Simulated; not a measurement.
## Be: geometry relaxation

- system: Be (1 atom in the cell)
- method: DFT, PBE, plane waves, PAW, no spin polarisation

The structure was built on a prototype by a generator; it need not be a known phase.

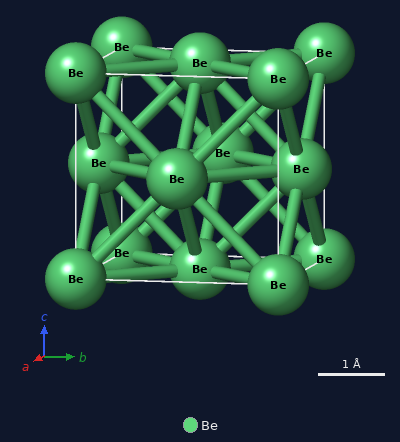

**Figure 1.** The input geometry (ball-and-stick view of the cell 4 times as large as that of the calculation, set on its symmetry axes, seen slightly off an axis). An atom can appear more than once, as a periodic image. Near neighbours in the periodic cell (some may lie outside the picture): Be has 12 Be at 2.24 Å.

**Summary**

| quantity | value |
| --- | --- |
| outcome | converged |
| space group (tolerance 0.01 Å) | Fm-3m (225) |
| electrons treated | 2 |
| free energy | −92.6833 eV |
| Fermi energy | 8.686 eV |
| pressure | 0.00 GPa |
| final volume | 7.87 Å³ |
| largest force (length of the vector) at the end | under 0.001 eV/Å |
| final cell | a = 2.233 Å, b = 2.233 Å, c = 2.233 Å, α = 60.00°, β = 60.00°, γ = 60.00° |
| hardware | 1 thread of Intel Xeon (Granite Rapids), 32 GiB of memory available, shared host |
| wall time | 1.8 s |
| peak memory | 0.32 GiB |

Settings chosen away from the usual ones: scf.eigensolver.kind = "davidson", basis.precision = "f64".

**Input**
```yaml
crystal:
  lattice:
    - [0.0, 1.5814258346, 1.5814258346]
    - [1.5814258346, 0.0, 1.5814258346]
    - [1.5814258346, 1.5814258346, 0.0]
  atoms:
    - { symbol: Be, position: [0.0, 0.0, 0.0] }
kpoints:
  mp_grid: { grid: [23, 23, 23] }
scf:
  occupations: { method: fermi_dirac, width: 0.05 }
  eigensolver: { kind: davidson }
hamiltonian:
  xc: pbe
  pseudopotentials: { kind: paw }
output:
  forces: true
  stress: true
relax:
  f_tol: 0.005
  max_steps: 40
  cell: {}
basis:
  precision: f64
```

Command:
```bash
dft run input.yaml --threads 1 --pin off --max-ram 3584MiB --backend cpu --events-out ev --progress --plain --runs-dir out
```

**Output**
```
Engine: dft, x86_64-unknown-linux-gnu
Pseudopotentials: kind: paw
Pseudopotential: Be, paw, valence charge 2, recommended cutoff 420 eV (normal), Be.paw
Functional definition: PBE
  parameter kappa = 0.804
  parameter beta = 0.06672455060314922
  exchange = pbe_x(kappa = kappa, mu = beta*pi^2/3)
  correlation = pbe_c(beta = beta)
Crystal: 1 atoms, lattice volume = 7.910 Å³
Basis set: ecut = 420 eV, 169 PW (Γ), exchange–correlation on 30×30×30 points (8 copies of the dense FFT grid, shifted against one another)
Bands: 5, of which v1, the nominal top of the filled ones, is band 1 counted from 1 (0 counted from 0)
Symmetry: 48 space group operations
Space group: Fm-3m (ITA 225), of the structure as read, at distance tolerance 2.0e-5 Å
k-points: 364 of 12167
Non-local potential: Be, projectors of the file, l = 0: 2, l = 1: 2, l = 2: 1
PAW form: soft (Blöchl's): semilocal exchange-correlation on the pseudo side does not see the compensation charge
PAW one-centre angular grid: Be, 110 points (default); XC on 64 Gauss nodes
Initial density: superposition of atomic densities (neutral atoms: chi_scale 0, normalization atom), corrected by the library's trained network
Initial wavefunctions: pseudopotential atomic-orbital guess
Functional: x = pbe(κ = 0.804, μ = 0.2195149727645171), c = pbe(β = 0.06672455060314922)
SCF iter   1: F=—  HF=-92.683273 eV  |F-HF|=—  |Δ(HF+E_count)|=         —  Δρ=1.22e-3  dr2=4.80e-5  ethr=1.77e-3  ⟨swp⟩=5.0  Hψ=7815  notcnv=0
preconditioner: auto → none  [insulator: Δε(μ)=0.203 eV  Ē_g=18.552 eV  σ=0.050 eV  W_gap=0.58  n_scr=0 (ndim 8)  ℏωp=18.7 eV  f_vac=0.000  D(μ)=0.07/eV (n_scr^D=0)  ε∞_Penn≈2.0]
SCF iter   2: F=—  HF=-92.683275 eV  |F-HF|=—  |Δ(HF+E_count)|=   2.42e-6  Δρ=6.13e-4  dr2=1.21e-5  ethr=2.40e-6  ⟨swp⟩=2.1  Hψ=2278  notcnv=0  defer=3
iter 3 solved again at ethr=1.22e-10 eV; its pass at ethr=6.03e-7 eV (dr2=2.45e-9 eV) is discarded
iter 3 did not close the SCF: its close was put off for the readings that it lacked (scf_convergence_deferred on its scf_iter line)
SCF iter   3: F=-92.683260 eV  HF=-92.683260 eV  |F-HF|=1.31e-9  |Δ(HF+E_count)|=   1.54e-5  Δρ=8.50e-6  dr2=2.51e-9  ethr=1.22e-10  ⟨swp⟩=3.1  Hψ=4861  notcnv=0  defer=2
iter 4 did not close the SCF: its close was put off for the readings that it lacked (scf_convergence_deferred on its scf_iter line)
SCF iter   4: F=-92.683260 eV  HF=-92.683260 eV  |F-HF|=5.23e-12  |Δ(HF+E_count)|=   1.35e-9  Δρ=1.42e-6  dr2=6.31e-11  ethr=1.22e-10  ⟨swp⟩=2.0  Hψ=2209  notcnv=0
iter 5 did not close the SCF: its close was put off for the readings that it lacked (scf_convergence_deferred on its scf_iter line)
SCF iter   5: F=-92.683260 eV  HF=-92.683260 eV  |F-HF|=2.84e-14  |Δ(HF+E_count)|=  3.75e-12  Δρ=1.38e-8  dr2=6.24e-15  ethr=3.16e-12  ⟨swp⟩=2.0  Hψ=2207  notcnv=0
SCF iter   6: F=-92.683260 eV  HF=-92.683260 eV  |F-HF|=7.11e-14  |Δ(HF+E_count)|=  2.84e-14  Δρ=4.00e-9  dr2=7.41e-16  ethr=1.00e-12  ⟨swp⟩=2.0  Hψ=2207  notcnv=0
SCF 1 converged in 6 iterations: F = -92.683260 eV  dr2 = 7.41e-16
  greatest PAW one-centre occupation: 0.350 electrons in one spin orbital (limit 2), on the Be atom at site 0 (counted from 0), in its partial waves of l = 0
relax step   1: F+E_penalty+E_count = -92.68326008 eV  Δ(F+E_penalty+E_count) = +0.000e0 eV  max|allowed force component| = 0.000e0 eV/Å  Δτ_max = 0.0000 Å  P = -0.629 GPa  Ω = 7.910 Å³  (6 SCF iters, dr2 threshold 1.00e-7 eV, accepted)
Crystal: 1 atoms, lattice volume = 7.888 Å³
Initial density: handed on by an earlier stage of this run
Initial wavefunctions: those handed on with the density
iter 1 solved again at ethr=5.46e-8 eV; its pass at ethr=1.00e-1 eV (dr2=1.09e-6 eV) is discarded
SCF iter   1: F=—  HF=-92.683310 eV  |F-HF|=—  |Δ(HF+E_count)|=         —  Δρ=5.78e-5  dr2=7.69e-8  ethr=5.46e-8  ⟨swp⟩=4.5  Hψ=9066  notcnv=0
preconditioner: auto → none  [insulator: Δε(μ)=0.203 eV  Ē_g=18.589 eV  σ=0.050 eV  W_gap=0.56  n_scr=0 (ndim 8)  ℏωp=18.7 eV  f_vac=0.000  D(μ)=0.07/eV (n_scr^D=0)  ε∞_Penn≈2.0]
SCF iter   2: F=-92.683331 eV  HF=-92.683331 eV  |F-HF|=8.58e-8  |Δ(HF+E_count)|=   2.05e-5  Δρ=2.88e-5  dr2=1.83e-8  ethr=3.84e-9  ⟨swp⟩=2.0  Hψ=2208  notcnv=0
SCF 2 converged in 2 iterations: F = -92.683331 eV  dr2 = 1.83e-8
  Residual-converged pass: ⟨swp⟩=2.9  Hψ=2529  notcnv=0  max |occ|·‖R‖ = 6.6e-6 eV (tolerance 6.7e-6 eV)  dr2=1.84e-8  dr2_onsite=5.43e-8  max |Δocc| = 4.2e-10
  greatest PAW one-centre occupation: 0.351 electrons in one spin orbital (limit 2), on the Be atom at site 0 (counted from 0), in its partial waves of l = 0
relax step   2: F+E_penalty+E_count = -92.68333063 eV  Δ(F+E_penalty+E_count) = -7.056e-5 eV  max|allowed force component| = 0.000e0 eV/Å  Δτ_max = 0.0000 Å  P = -0.300 GPa  Ω = 7.888 Å³  energy of the carried Pulay correction = +6.987e-6 eV  (2 SCF iters, dr2 threshold 1.00e-7 eV, accepted)
Crystal: 1 atoms, lattice volume = 7.868 Å³
iter 1 solved again at ethr=5.31e-8 eV; its pass at ethr=1.00e-1 eV (dr2=1.06e-6 eV) is discarded
SCF iter   1: F=—  HF=-92.683335 eV  |F-HF|=—  |Δ(HF+E_count)|=         —  Δρ=8.15e-5  dr2=1.49e-7  ethr=5.31e-8  ⟨swp⟩=4.2  Hψ=8892  notcnv=0
preconditioner: auto → none  [insulator: Δε(μ)=0.204 eV  Ē_g=18.622 eV  σ=0.050 eV  W_gap=0.54  n_scr=0 (ndim 8)  ℏωp=18.7 eV  f_vac=0.000  D(μ)=0.07/eV (n_scr^D=0)  ε∞_Penn≈2.0]
SCF iter   2: F=—  HF=-92.683355 eV  |F-HF|=—  |Δ(HF+E_count)|=   2.07e-5  Δρ=4.08e-5  dr2=3.60e-8  ethr=7.47e-9  ⟨swp⟩=2.0  Hψ=2208  notcnv=0
iter 3 solved again at ethr=1.88e-12 eV; its pass at ethr=1.80e-9 eV (dr2=3.75e-11 eV) is discarded
SCF iter   3: F=-92.683355 eV  HF=-92.683355 eV  |F-HF|=1.59e-11  |Δ(HF+E_count)|=   1.63e-7  Δρ=1.16e-6  dr2=3.76e-11  ethr=1.88e-12  ⟨swp⟩=2.1  Hψ=4823  notcnv=0
SCF 3 converged in 3 iterations: F = -92.683355 eV  dr2 = 3.76e-11
relax step   3: F+E_penalty+E_count = -92.68335516 eV  Δ(F+E_penalty+E_count) = -2.453e-5 eV  max|allowed force component| = 0.000e0 eV/Å  Δτ_max = 0.0000 Å  P = +0.007 GPa  Ω = 7.868 Å³  energy of the carried Pulay correction = +1.335e-5 eV  (3 SCF iters, dr2 threshold 1.00e-7 eV, accepted)
Initial wavefunctions: pseudopotential atomic-orbital guess (no wavefunctions were taken with the density)
iter 1 solved again at ethr=2.28e-9 eV; its pass at ethr=1.00e-1 eV (dr2=4.55e-8 eV) is discarded
SCF iter   1: F=—  HF=-92.683320 eV  |F-HF|=—  |Δ(HF+E_count)|=         —  Δρ=5.34e-6  dr2=2.76e-10  ethr=2.28e-9  ⟨swp⟩=6.8  Hψ=15382  notcnv=0
SCF iter   2: F=—  HF=-92.683342 eV  |F-HF|=—  |Δ(HF+E_count)|=   2.12e-5  Δρ=2.62e-6  dr2=7.79e-11  ethr=1.38e-11  ⟨swp⟩=3.0  Hψ=2596  notcnv=0
iter 3 solved again at ethr=1.00e-12 eV; its pass at ethr=3.89e-12 eV (dr2=3.19e-12 eV) is discarded
SCF iter   3: F=-92.683342 eV  HF=-92.683342 eV  |F-HF|=1.82e-12  |Δ(HF+E_count)|=  3.66e-10  Δρ=3.20e-7  dr2=3.13e-12  ethr=1.00e-12  ⟨swp⟩=2.0  Hψ=4681  notcnv=0
SCF 4 converged in 3 iterations: F = -92.683342 eV  dr2 = 3.13e-12
  Residual-converged pass: ⟨swp⟩=2.9  Hψ=2502  notcnv=0  max |occ|·‖R‖ = 1.0e-8 eV (tolerance 1.0e-8 eV)  dr2=3.17e-12  dr2_onsite=2.00e-13  max |Δocc| = 8.6e-13
relax step   4: F+E_penalty+E_count = -92.68334153 eV  Δ(F+E_penalty+E_count) = +1.363e-5 eV  max|allowed force component| = 0.000e0 eV/Å  Δτ_max = 0.0000 Å  P = +0.004 GPa  Ω = 7.868 Å³  stress off target by 4.27e-3 GPa  SCF on the basis re-selected at this cell (its energy is not comparable with the rows above)  (3 SCF iters)
```

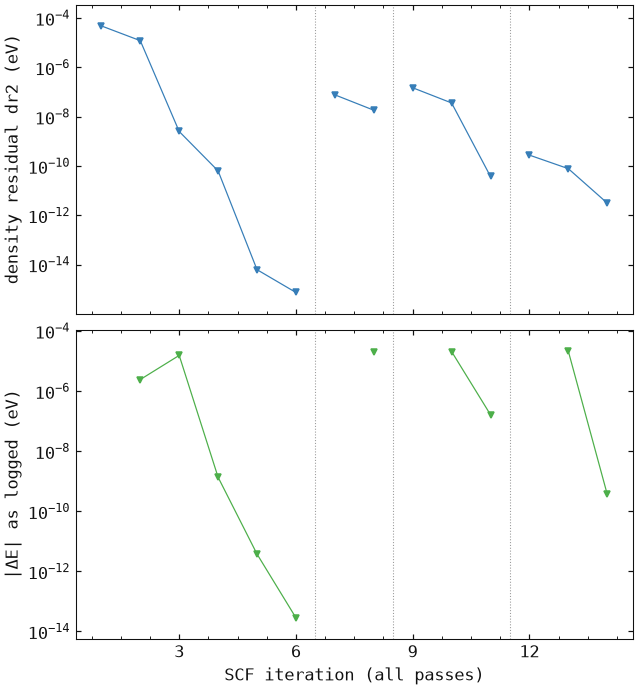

**Figure 2.** Convergence of the self-consistent field: density residual dr2 and size of the energy change against the SCF iteration. The dotted lines part the SCF passes of the relaxation: geometry steps, rejected trials and re-solves on a re-selected basis. The passes take 6, 2, 3 and 3 iterations.

```
basis re-selected at this cell: Δ(F+E_penalty+E_count) = +1.363e-5 eV, ΔP = -0.002 GPa vs the last step (what re-selecting the basis moved, of the pressure what is left beyond the Pulay correction that the steps carried, after the strain that the cell walked since its last selection, with what the two solves' SCF thresholds leave and, on support functions, any second-order correction that the steps lacked; it is no measure of the basis error at this ecutwfc). This SCF's stress stands 4.27e-3 GPa from its target on what of the cell is left free (relax.cell.stress_tol is 5.00e-2 GPa) and its largest allowed force component is 0.00e0 eV/Å (relax.f_tol is 5.00e-3 eV/Å): within both
SCF converged after 3 iterations
Free energy (F): -92.683342 eV
Harris-Foulkes:  -92.683342 eV  (|F-HF|=1.82e-12)
Internal energy: -92.682677 eV  (E = F + TS)
E sigma→0 (E₀):  -92.683009 eV
Entropy (-TS):   -0.000665 eV (-0.665 meV/atom)
Fermi energy:    8.685960 eV
--- Per-component energies (eV) ---
  E_band       = 6.277836
  E_kinetic    = 21.267460
  E_local      = 2.891693  (includes V_loc(G=0)·N_el)
  E_nonlocal   = 4.328082
  E_hartree    = 0.022377
  E_xc         = -19.810986
  E_vxc        = -20.842251  (∫ρ·V_xc dr)
  E_paw        = -59.559943  (= ΣΔE_a)
  E_vpaw       = -1.411900  (= ΣTr[D̂ρ^β])
  E_aug_tail   = -0.000001  (compensation charges beyond the density's cutoff)
  E_ewald      = -41.821358
  E_smearing   = -0.000665  (= −TS)
  E_closure    = 0.000000  (closes the sum)
  Σ components = -92.683342   (vs F -92.683342, Δ=0.00e0)
--- Forces (eV/Å), atoms counted from 1 ---
  atom   1  Be     0.00000000     0.00000000     0.00000000
  max |Σ_I F_I| component: 3.60e-33 eV/Å
--- Stress (GPa, compression-positive) ---
        0.004266       0.000000       0.000000
        0.000000       0.004266       0.000000
        0.000000       0.000000       0.004266
  P = ⅓ Tr σ = 0.0043 GPa (0.043 kbar)
--- Relaxed structure (3 steps of the walk, 3 accepted, 1 SCFs on fresh bases) ---
  F+E_penalty+E_count = -92.68334153 eV   max|allowed force component| = 0.000e0 eV/Å   (the final SCF, on the basis selected at the relaxed cell)
  cell:  # Å, volume = 7.8681 Å³
    - [-2.522209156283317e-33, 1.578628507210519, 1.578628507210519]
    - [1.578628507210519, -1.0700281269080736e-33, 1.578628507210519]
    - [1.578628507210519, 1.578628507210519, 6.369215041119487e-34]
  atoms:
    - { symbol: Be, position: [0.0, 0.0, 0.0] }
```

**Trajectory as extended XYZ (Å, eV, eV/Å), 4 frames, from step=1 to step=4**
```
1
Lattice="0.0000 1.5814 1.5814 1.5814 0.0000 1.5814 1.5814 1.5814 0.0000" Properties=species:S:1:pos:R:3:forces:R:3 step=1 energy=-92.68326 pressure_GPa=-0.63
Be    0.0000    0.0000    0.0000    0.0000   0.0000   0.0000
1
Lattice="0.0000 1.5800 1.5800 1.5800 0.0000 1.5800 1.5800 1.5800 0.0000" Properties=species:S:1:pos:R:3:forces:R:3 step=2 energy=-92.68333 pressure_GPa=-0.30
Be    0.0000    0.0000    0.0000    0.0000   0.0000   0.0000
1
Lattice="0.0000 1.5786 1.5786 1.5786 0.0000 1.5786 1.5786 1.5786 0.0000" Properties=species:S:1:pos:R:3:forces:R:3 step=3 energy=-92.68336 pressure_GPa=0.01
Be    0.0000    0.0000    0.0000    0.0000   0.0000   0.0000
1
Lattice="0.0000 1.5786 1.5786 1.5786 0.0000 1.5786 1.5786 1.5786 0.0000" Properties=species:S:1:pos:R:3:forces:R:3 step=4 energy=-92.68334 pressure_GPa=0.00
Be    0.0000    0.0000    0.0000    0.0000   0.0000   0.0000
```
